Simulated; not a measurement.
**What other settings do to the phonons of HfO2 monolayer (1T)**

Aim: a phonon run on HfO2 monolayer (1T) at the usual settings, then tests of other inputs against it.

Program: an electronic-structure code. Level of theory: DFT LDA, scalar-relativistic, plane waves, PAW. Results are calculated unless marked as measured.

### 1. Set-up

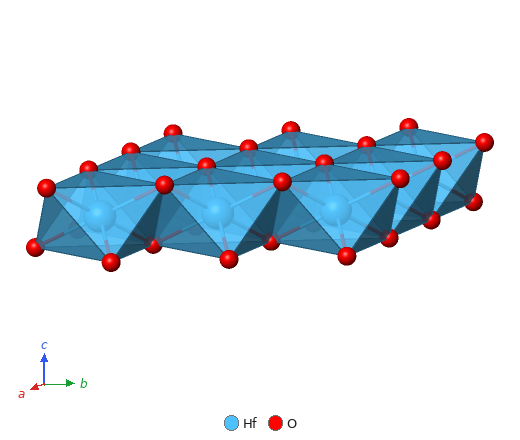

Start, viewed slightly off an axis; hafnium blue, oxygen red. 2×2×1 cells are drawn. Some periodic images of atoms are drawn too.

The cell holds 3 atoms: 1 Hf and 2 O. Its edges and angles: a = 3.196 Å, b = 3.196 Å, c = 28.308 Å, α = 90.0°, β = 90.0°, γ = 120.0°. Vacuum lies along c.

### 2. Modes at Γ

The cell comes from relaxations at this level that are not shown. The zone centre comes first: it holds the modes that light can see, as far as symmetry allows. The response to a homogeneous field gives the Born charges and the dielectric tensor, and its change with displacement the Raman tensors.

Contents of input.yaml:

```yaml
crystal:
  lattice:
    - [3.195681106, 0.0, 0.0]
    - [-1.597840553, 2.7675410202, 0.0]
    - [0.0, 0.0, 28.308]
  atoms:
    - { symbol: Hf, position: [0.0, 0.0, 0.3532570298] }
    - { symbol: O, position: [0.3333333333, 0.6666666667, 0.386969607] }
    - { symbol: O, position: [0.6666666667, 0.3333333333, 0.3195444526] }
  periodic: [true, true, false]
kpoints:
  mp_grid: { grid: [12, 12, 1] }
hamiltonian:
  xc: lda
scf:
  occupations: { method: fixed }
output:
  eigenvalues: true
phonons:
  method: dfpt
  dielectric: true
  raman: true
```

Run with:

```
$ dft run input.yaml --threads 4 --pin off --max-ram 14336MiB --backend cpu --events-out ev --progress --plain --runs-dir out
```

Numbers of over 12 decimals in the logs are rounded to 6 here.

Output:

```text
Warning: phonons.dielectric: true without phonons.rigid_motions: the static dielectric tensor ε⁰ will be withheld (ε∞, Z* and the rows of modes are given); for a crystal or a slab, whose only rigid motions are the translations, set phonons.rigid_motions: translations
Warning: crystal.symmetry: narrowed to the stabiliser of the run's FFT grids — unitary ops 12 → 6. A phonons.method: dfpt run fills in the rows of the dynamical matrix that it does not solve by its symmetry operations, which is exact only for operations that map its FFT grids onto themselves: filled in by any other, the frequencies could depend on the order in which like atoms are typed, or, by more than the grids' own error, on where the crystal sits among the grids' points. Excluded: 6 operations. The run can therefore solve more perturbations, solve them on more k-points, or both, and cost more. [rest of the remark cut]
Engine: dft, x86_64-unknown-linux-gnu
Pseudopotentials: kind: paw
Pseudopotential: Hf, paw, valence charge 26, recommended cutoff 420 eV (normal), Hf.paw
Pseudopotential: O, paw, valence charge 6, recommended cutoff 420 eV (normal), O.paw
Functional definition: SPW92
  exchange = slater_x
  correlation = pw_c
Crystal: 3 atoms, lattice volume = 250.361 Å³
Basis set: ecut = 420 eV, 4931 PW (Γ), exchange–correlation on 48×48×384 points (8 copies of the dense FFT grid, shifted against one another)
Bands: 23, of which v1, the nominal top of the filled ones, is band 19 counted from 1 (18 counted from 0)
Symmetry: 12 space group operations
k-points: 43 of 144 (irreducible under 2 space group operations, time reversal used)
Non-local potential: Hf, projectors of the file, l = 0: 3, l = 1: 2, l = 2: 2, l = 3: 3
Non-local potential: O, projectors of the file, l = 0: 2, l = 1: 2, l = 2: 1
PAW form: soft (Blöchl's): semilocal exchange-correlation on the pseudo side does not see the compensation charge
PAW frozen core: Hf, regenerated for the run's functional, and the local potential with it (the file was generated under x = pbe(κ = 0.804, μ = 0.219515), c = pbe(β = 0.066725))
PAW frozen core: O, regenerated for the run's functional, and the local potential with it (the file was generated under x = pbe(κ = 0.804, μ = 0.219515), c = pbe(β = 0.066725))
PAW one-centre angular grid: Hf, 590 points (default); XC on 64 Gauss nodes
PAW one-centre angular grid: O, 110 points (default); XC on 64 Gauss nodes
Initial density: superposition of atomic densities (neutral atoms: chi_scale 0, normalization atom), corrected by the library's trained network
Initial wavefunctions: pseudopotential atomic-orbital guess
Functional: x = slater, c = lda
SCF iter   1: F=—  HF=-16592.174013 eV  |F-HF|=—  |Δ(HF+E_count)|=         —  Δρ=8.04e-3  dr2=1.67e-1  ethr=1.77e-3  ⟨swp⟩=6.8  Hψ=5541  notcnv=0  defer=85
preconditioner: auto → none  [insulator: Δε(μ)=4.638 eV  Ē_g=17.693 eV  n_scr=16 (ndim 8)  ℏωp=14.1 eV  f_vac=0.831  ε∞_Penn≈1.6]
SCF iter   2: F=—  HF=-16592.160124 eV  |F-HF|=—  |Δ(HF+E_count)|=   1.39e-2  Δρ=6.85e-3  dr2=9.57e-2  ethr=4.39e-4  ⟨swp⟩=4.1  Hψ=2750  notcnv=0  defer=85
SCF iter   3: F=—  HF=-16592.134833 eV  |F-HF|=—  |Δ(HF+E_count)|=   2.53e-2  Δρ=8.55e-4  dr2=9.06e-4  ethr=2.52e-4  ⟨swp⟩=2.9  Hψ=2016  notcnv=0  defer=85
SCF iter   4: F=—  HF=-16592.134978 eV  |F-HF|=—  |Δ(HF+E_count)|=   1.45e-4  Δρ=1.70e-4  dr2=2.71e-5  ethr=2.38e-6  ⟨swp⟩=3.8  Hψ=2627  notcnv=0  defer=85
SCF iter   5: F=—  HF=-16592.135018 eV  |F-HF|=—  |Δ(HF+E_count)|=   4.07e-5  Δρ=4.09e-5  dr2=2.17e-6  ethr=7.12e-8  ⟨swp⟩=3.8  Hψ=2600  notcnv=0  defer=85
SCF iter   6: F=—  HF=-16592.135020 eV  |F-HF|=—  |Δ(HF+E_count)|=   1.31e-6  Δρ=1.29e-5  dr2=5.42e-7  ethr=5.71e-9  ⟨swp⟩=3.1  Hψ=2241  notcnv=0  defer=85
SCF iter   7: F=—  HF=-16592.135020 eV  |F-HF|=—  |Δ(HF+E_count)|=   2.00e-7  Δρ=3.85e-6  dr2=4.06e-8  ethr=1.43e-9  ⟨swp⟩=3.6  Hψ=2268  notcnv=0  defer=85
SCF iter   8: F=—  HF=-16592.135020 eV  |F-HF|=—  |Δ(HF+E_count)|=   7.13e-9  Δρ=1.22e-6  dr2=2.97e-9  ethr=1.07e-10  ⟨swp⟩=3.0  Hψ=2309  notcnv=0  defer=86
SCF iter   9: F=-16592.135020 eV  HF=-16592.135020 eV  |F-HF|=2.18e-11  |Δ(HF+E_count)|=   1.11e-9  Δρ=9.69e-8  dr2=1.07e-11  ethr=1.00e-12  ⟨swp⟩=22.0  Hψ=11989  notcnv=0
SCF 1 converged in 9 iterations: F = -16592.135020 eV  dr2 = 1.07e-11
  greatest PAW one-centre occupation: 0.999 electrons in one spin orbital (limit 2), on the Hf atom at site 0 (counted from 0), in its partial waves of l = 3
DFPT response loops at Γ: preconditioner auto → none (the input reference at scf.mixing.eps_inf says where Resta's filter doesn't serve); β = 0.50; Broyden in place of MSR1
── the response to a field inside a basis, on 12×12×1 k-points: an SCF that follows is theirs, and a resumed run solves both again ──
Bands: 20, of which v1, the nominal top of the filled ones, is band 19 counted from 1 (18 counted from 0)
k-points: 42 of 144 (irreducible under 2 space group operations, time reversal used)
Initial density: handed on by an earlier stage of this run
Initial wavefunctions: pseudopotential atomic-orbital guess (no wavefunctions were taken with the density)
Eigensolver: Dense (42 Hₖ)
SCF iter   1: F=—  HF=-16592.137448 eV  |F-HF|=—  |Δ(HF+E_count)|=         —  Δρ=2.40e-4  dr2=2.66e-5  ethr=1.00e-1
preconditioner: auto → none  [insulator: Δε(μ)=4.905 eV  Ē_g=16.116 eV  n_scr=16 (ndim 8)  ℏωp=14.1 eV  f_vac=0.829  ε∞_Penn≈1.8]
SCF iter   2: F=—  HF=-16592.137439 eV  |F-HF|=—  |Δ(HF+E_count)|=   8.80e-6  Δρ=1.10e-4  dr2=1.48e-5  ethr=7.00e-8
SCF iter   3: F=—  HF=-16592.137438 eV  |F-HF|=—  |Δ(HF+E_count)|=   1.56e-6  Δρ=7.12e-5  dr2=5.40e-6  ethr=3.90e-8
SCF iter   4: F=—  HF=-16592.137436 eV  |F-HF|=—  |Δ(HF+E_count)|=   1.51e-6  Δρ=1.04e-5  dr2=8.05e-8  ethr=1.42e-8
SCF iter   5: F=—  HF=-16592.137436 eV  |F-HF|=—  |Δ(HF+E_count)|=   6.14e-9  Δρ=2.63e-6  dr2=4.52e-9  ethr=2.12e-10
SCF iter   6: F=—  HF=-16592.137436 eV  |F-HF|=—  |Δ(HF+E_count)|=  6.91e-11  Δρ=7.02e-7  dr2=3.89e-10  ethr=1.19e-11
SCF iter   7: F=-16592.137436 eV  HF=-16592.137436 eV  |F-HF|=4.37e-11  |Δ(HF+E_count)|=  5.46e-11  Δρ=1.22e-7  dr2=1.89e-11  ethr=1.02e-12
SCF 1 converged in 7 iterations: F = -16592.137436 eV  dr2 = 1.89e-11
DFPT response loops at Γ: mixed as the last ones told, above
DFPT response loops at Γ: mixed as the last ones told, above
DFPT response loops at Γ: mixed as the last ones told, above
SCF converged after 9 iterations
Free energy (F): -16592.135020 eV
Harris-Foulkes:  -16592.135020 eV  (|F-HF|=2.18e-11)
Internal energy: -16592.135020 eV  (E = F + TS)
E sigma→0 (E₀):  -16592.135020 eV
Fermi energy:    -8.195801 eV
--- Per-component energies (eV) ---
  E_band       = -824.712444
  E_kinetic    = 771.349113
  E_local      = -98296.954396  (includes V_loc(G=0)·N_el)
  E_nonlocal   = -1130.951521
  E_hartree    = 48471.647733
  E_xc         = -442.146613
  E_vxc        = -452.544380  (∫ρ·V_xc dr)
  E_paw        = -6980.548390  (= ΣΔE_a)
  E_vpaw       = 1341.088463  (= ΣTr[D̂ρ^β])
  E_aug_tail   = 0.005056  (compensation charges beyond the density's cutoff)
  E_ewald      = 41012.812913
  E_core_change = 2.651086  (= ΣΔE_core)
  E_smearing   = -0.000000  (= −TS)
  E_closure    = 0.000000  (closes the sum)
  Σ components = -16592.135020   (vs F -16592.135020, Δ=0.00e0)
--- Band table (eV; the first three rows and the last of 43) ---
  k-point 0: bands = [... 15 lower, -11.6142, -8.8860, -8.3786, -8.3786, -3.0155, -3.0155, -2.5386, -0.5969]
  k-point 1: bands = [... 15 lower, -11.5236, -8.8229, -8.6509, -8.4906, -3.0205, -2.8352, -2.3256, -0.5396]
  k-point 2: bands = [... 15 lower, -11.2880, -9.4336, -8.7533, -8.4901, -3.0757, -2.3791, -1.8966, -0.4137]
  k-point 42: bands = [... 15 lower, -10.6713, -9.6250, -9.4774, -8.4845, -2.8582, -2.0634, -1.4055, 1.6892]
--- Phonons (Γ-DFPT): 6 representative perturbations + reference, on 43 of 144 k-points (Σ response iterations 25) ---
  ASR residual: 1.515e-4 → 0.000e0 eV/Å²; symmetrization residual: 1.866e-5 eV/Å²
  The last average, over the group as it would stand without the narrowing to the FFT grids, took up to 1.092e-5 eV/Å² of the zone centre's force constants
  ASR residual per site (eV/Å²): 2.88e-5 1.52e-4 1.34e-4
  Γ frequencies (cm⁻¹): 0.00 0.00 0.00 292.17 292.17 538.07 538.07 541.08 561.46
  ε∞ (high-frequency dielectric tensor):
        1.627922     0.000000     0.000000
        0.000000     1.627922    -0.000000
        0.000000    -0.000000     1.103659
  α∞ (the layer's polarisability for a field applied outside it; Å, Gaussian; ε∞ is over the cell's 28.308 Å):
        1.414507     0.000000     0.000000
        0.000000     1.414507    -0.000000
        0.000000    -0.000000     0.233510
  ε⁰ (static dielectric tensor): not given — the deck does not say what the cell's rigid motions are, and on a molecule in a box or a wire the rigid rotations would enter the sum over the modes at Γ. For a crystal or a slab, whose only rigid motions are the translations, set phonons.rigid_motions: translations.
  Born effective charges Z* (e; rows j = field, columns β = displacement):
    site 0:
         6.15346    0.00000   -0.00000
         0.00000    6.15346    0.00000
         0.00000   -0.00000    0.90262
    site 1:
        -3.07673    0.00000    0.00000
         0.00000   -3.07673   -0.00000
         0.00000    0.00000   -0.45131
    site 2:
        -3.07673    0.00000    0.00000
         0.00000   -3.07673   -0.00000
         0.00000    0.00000   -0.45131
  Z* charge neutrality: 5.505e-5 e pre-enforcement
  k-mesh period / interband length: 38.3 Å / 1.36 Å = 28.29 at k = (0.0000, 0.0000, 0.0000), direct gap 5.363 eV — 14 or more, which is no proof of convergence; an axis of the mesh has one division: compare the results on two meshes, or along an axis of vacuum in a longer cell
  Raman tensors (in the event stream and the table raman_tensors.tsv): an entry may err by 3.6e-2 Å², one of the second-order susceptibility by 3.9e-21 pm/V (basis, points and sum rule); their sum over the sites missed zero by 4.441e-16 Å² ahead of its enforcement
  optical modes at Γ without the LO–TO term, one row a degenerate level:
      ω (cm⁻¹)  modes    IR ((D/Å)²/amu)  static Raman (Å⁴/amu)  depolarisation
        292.17      2            64.3906                 0.0000               —
        538.07      2             0.0000                46.8834           0.750
        541.08      1             0.6927                 0.0000               —
        561.46      1             0.0000                16.8168           0.074
```

It took 2.8 min on 4 threads of AMD EPYC 7R13 (Zen 3), shared host; peak memory 2 GiB; 11 min of CPU time.

This step gave:

```yaml
gap_on_the_k_mesh: 4.880 eV
sum_rule_residual_before_enforcement: 1.52e-4 eV/Å²
miss_of_the_charge_sum_rule: 5.51e-5 e
point_group: -3m
area_per_atom: 2.948 Å²
highest_optical_mode_at_the_zone_centre_no_lo_to_term: 561.5 cm⁻¹
lowest_optical_zone_centre_mode: 292.2 cm⁻¹
largest_born_charge_third_of_the_trace: 4.403 e
```

Without the LO-TO term. Patterns of degenerate modes are one choice out of their space. Modes at Γ, with each element's share of the kinetic energy:

```tsv
mode	frequency (cm⁻¹)	symmetry	Hf %	O %
1	0.0	acoustic	85	15
2	0.0	acoustic	85	15
3	0.0	acoustic	85	15
4	292.2	Eu	15	85
5	292.2	Eu	15	85
6	538.1	Eg	0	100
7	538.1	Eg	0	100
8	541.1	A2u	15	85
9	561.5	A1g	0	100
```

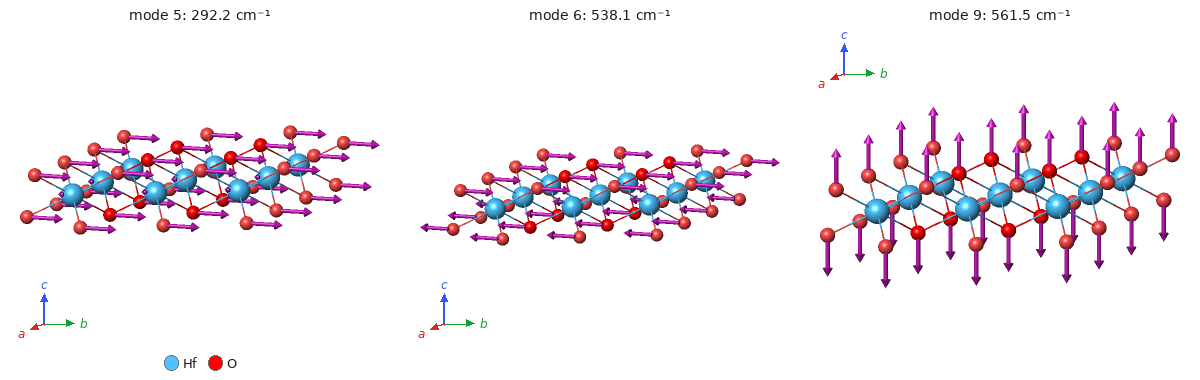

Displacement patterns of modes 5, 6 and 9 at Γ; arrows are exaggerated. 2×2×1 cells are drawn. Some periodic images of atoms are drawn too.

Before it was imposed, the acoustic sum rule was missed by 1.5e-4 eV/Å² and the charge sum rule by 5.5e-5 e. Small misses are needed for a sound result but don't prove that mesh and cutoff are converged. The lowest optical mode is real, 292 cm⁻¹.

### 3. The dispersion

Stability and thermal properties need the whole zone. Linear response on a 6×6×1 q mesh gives force constants as far as a supercell of that size would, and the tensors from the zone-centre run are typed in so that the long-range dipole term is interpolated apart.

input.yaml, the sections that differ from step 2:

```yaml
phonons:
  method: dfpt
  qmesh: [6, 6, 1]
  temperatures: { t_max: 1000, t_step: 50 }
  qpath:
    path:
      - [0.0, 0.0, 0.0]
      - [0.5, 0.0, 0.0]
      - [0.33333333, 0.33333333, 0.0]
      - [0.0, 0.0, 0.0]
    npoints: 10
  isolated: true
  non_analytic_term:
    high_frequency_dielectric_tensor: [[1.6279, 0.0, 0.0], [0.0, 1.6279, 0.0], [0.0, 0.0, 1.1037]]
    born_effective_charges:
      - { species: Hf, tensor: [[6.1535, 0.0, 0.0], [0.0, 6.1535, 0.0], [0.0, 0.0, 0.9026]] }
      - { species: O, tensor: [[-3.0767, 0.0, 0.0], [0.0, -3.0767, 0.0], [0.0, 0.0, -0.4513]] }
      - { species: O, tensor: [[-3.0767, 0.0, 0.0], [0.0, -3.0767, 0.0], [0.0, 0.0, -0.4513]] }
    source: "zone-centre run at this cell"
# crystal, kpoints, hamiltonian, scf, output: as in step 2
```

Output:

```text
Warning: phonons: the dynamical matrix that this run interpolates holds no multipole term above the dipole-dipole one, and a site of this crystal is no centre of inversion, so its interpolated transverse optical and acoustic branches and sound speeds can stay off near Gamma, and the density of states and the thermodynamics with them. What a run solves at a wave vector of phonons.qpoints, Gamma apart, where the deck admits one, is free of this, and under fd what a larger phonons.supercell samples
[...]
Crystal: 3 atoms, lattice volume = 250.361 Å³
Basis set: ecut = 420 eV, 4931 PW (Γ), exchange–correlation on 48×48×384 points (8 copies of the dense FFT grid, shifted against one another)
Bands: 23, of which v1, the nominal top of the filled ones, is band 19 counted from 1 (18 counted from 0)
Symmetry: 12 space group operations
k-points: 19 of 144 (irreducible under 6 space group operations, time reversal used)
[...]
SCF iter   1: F=—  HF=-16592.174070 eV  |F-HF|=—  |Δ(HF+E_count)|=         —  Δρ=8.08e-3  dr2=1.68e-1  ethr=1.77e-3  ⟨swp⟩=6.7  Hψ=2440  notcnv=0  defer=37
[...]
SCF iter  10: F=-16592.135020 eV  HF=-16592.135020 eV  |F-HF|=1.38e-10  |Δ(HF+E_count)|=  3.64e-11  Δρ=2.44e-8  dr2=1.28e-12  ethr=1.00e-12  ⟨swp⟩=23.2  Hψ=4466  notcnv=0
SCF 1 converged in 10 iterations: F = -16592.135020 eV  dr2 = 1.28e-12
[...]
NSCF: frozen V_eff on 19 k-points
[...]
DFPT response loops at q = (0, 0, 0) (fractional): preconditioner auto → none (the input reference at scf.mixing.eps_inf says where Resta's filter doesn't serve); β = 0.50; Broyden in place of MSR1
[...]
SCF converged after 10 iterations
Free energy (F): -16592.135020 eV
[...]
Internal energy: -16592.135020 eV  (E = F + TS)
E sigma→0 (E₀):  -16592.135020 eV
Fermi energy:    -8.195794 eV
[...]
--- Band table (eV; the first three rows and the last of 19) ---
  k-point 0: bands = [... 15 lower, -11.6142, -8.8860, -8.3785, -8.3785, -3.0155, -3.0155, -2.5386, -0.5969]
  k-point 1: bands = [... 15 lower, -11.5236, -8.8229, -8.6509, -8.4906, -3.0205, -2.8352, -2.3256, -0.5396]
  k-point 2: bands = [... 15 lower, -11.2880, -9.4336, -8.7533, -8.4900, -3.0756, -2.3791, -1.8966, -0.4137]
  k-point 18: bands = [... 15 lower, -11.1982, -9.3616, -9.3616, -8.8302, -3.1328, -1.6525, -1.6525, 2.3334]
--- Phonons (Γ-DFPT): 6 representative perturbations + reference (Σ response iterations 24) ---
  ASR residual: 3.896e-5 → 0.000e0 eV/Å²; symmetrization residual: 4.302e-6 eV/Å²
[...]
ASR residual per site (eV/Å²): 3.90e-5 1.36e-5 3.32e-5
  Γ frequencies (cm⁻¹): 0.00 0.00 0.00 292.17 292.17 538.07 538.07 541.08 561.46
--- Phonons (arbitrary-q DFPT): 7 irreducible q on the 6×6×1 mesh ---
  q = [0.0000, 0.0000, 0.0000] (star 1, of the zone-centre solve; hermiticity 2.95e-7, symmetrization 2.47e-13, taken by the last average 5.25e-7): -0.00 0.00 0.00 292.17 292.17 538.07 538.07 541.08 561.46
  q = [0.0000, 0.1667, 0.0000] (star 6, 9 solved perturbations on 78 of 144 k-point pairs; hermiticity 1.98e-7, symmetrization 1.72e-11, taken by the last average 3.23e-7): 17.60 73.39 127.62 323.94 459.08 525.06 528.09 546.36 629.20
[...]
q = [0.1667, 0.1667, 0.0000] (star 6, 6 solved perturbations in 666 linear systems a pass and spin channel, the states on 144 of 144 k-point pairs; hermiticity 1.84e-7, symmetrization 1.51e-11, taken by the last average 3.50e-7): 42.62 114.97 195.19 369.19 395.70 492.80 519.97 532.79 645.18
[...]
sum rule: each row above includes the acoustic sum rule's correction from the zone centre's row sums; it moved no ω² by more than (0.75 cm⁻¹)²
  mesh force constants: q→R imaginary residual 1.23e-16; ASR residual 3.896e-5 → 0.000e0 eV/Å²; symmetrization residual 1.421e-14 eV/Å²
  interpolated dispersion: 31 rows × 9 modes
  density of states and harmonic sums: on the 24×24×1 q-mesh, interpolated from the force constants of a 6×6×1 supercell (with the dipole–dipole term of supplied tensors)
  largest difference from the sums on the solved wave vectors: F 2.51e-2 eV, S 3.19e-5 and C_V 6.67e-6 eV/K
  zero-point energy: 0.204748 eV/cell   skipped modes (ω ≤ 0): 3   left out of the sums: 5.79e-4 of the cell's modes: C_V's classical limit lies that fraction below 3 k_B per atom; for a crystal, a wire or a layer, F and S can be off by more, and a phonons.interpolated_qmesh denser along its periods is the remedy for the sampling
```

It took 8 min on 4 threads; peak memory 2 GiB.

This step gave:

* sum-rule residual before enforcement: 3.90e-5 eV/Å²
* lowest frequency on the path: 0 cm⁻¹
* highest frequency on the path or at a solved wavevector: 655.6 cm⁻¹
* mean frequency: 366.5 cm⁻¹
* lowest mode on the q mesh (acoustic modes at Γ apart): 17.6 cm⁻¹
* zero-point energy per atom: 68.25 meV
* heat capacity at 300 K: 18.70 J/(mol atoms K)
* vibrational entropy at 300 K: 21.05 J/(mol atoms K)
* edges of the widest gap between branches, on path and mesh: 231.2, 292.2 cm⁻¹

Frequencies (cm⁻¹) solved at each irreducible wavevector; negative means imaginary. Frequencies by wavevector, by row:

```tsv
q in reciprocal lattice units	star	mode 1	mode 2	mode 3	mode 4	mode 5	mode 6	mode 7	mode 8	mode 9
0 0 0	1	0	0	0	292.2	292.2	538.1	538.1	541.1	561.5
0 0.1667 0	6	17.6	73.4	127.6	323.9	459.1	525.1	528.1	546.4	629.2
0 0.3333 0	6	50.3	110.7	210.9	388.4	388.6	487.8	493.4	527.6	651.5
0 -0.5 0	3	57	121	224.8	398.5	435.8	452	460.3	514.6	655.6
0.1667 0.1667 0	6	42.6	115	195.2	369.2	395.7	492.8	520	532.8	645.2
0.1667 0.3333 0	12	55.7	151.1	229.2	372.5	409.9	453.3	500.9	520.1	649.7
0.3333 0.3333 0	2	52.4	212.4	212.4	362.6	419.7	419.7	518.7	518.7	645.4
```

Symmetry leaves 7 wavevectors to solve. The lowest mode among them, the acoustic zeros apart, lies at q = (0, 0.167, 0) and is real, 17.6 cm⁻¹.

(Part 1 of 2 ends here.)

[Logs are printed without paths, hosts, clocks, repeated set-up lines and the standing remarks that a program may print on its own settings, such as how far it seeks lower states.]

[Hosts, paths, dates, database ids (printed as entryN), source tags and the programs' standing remarks are cut or masked in the printed files.]
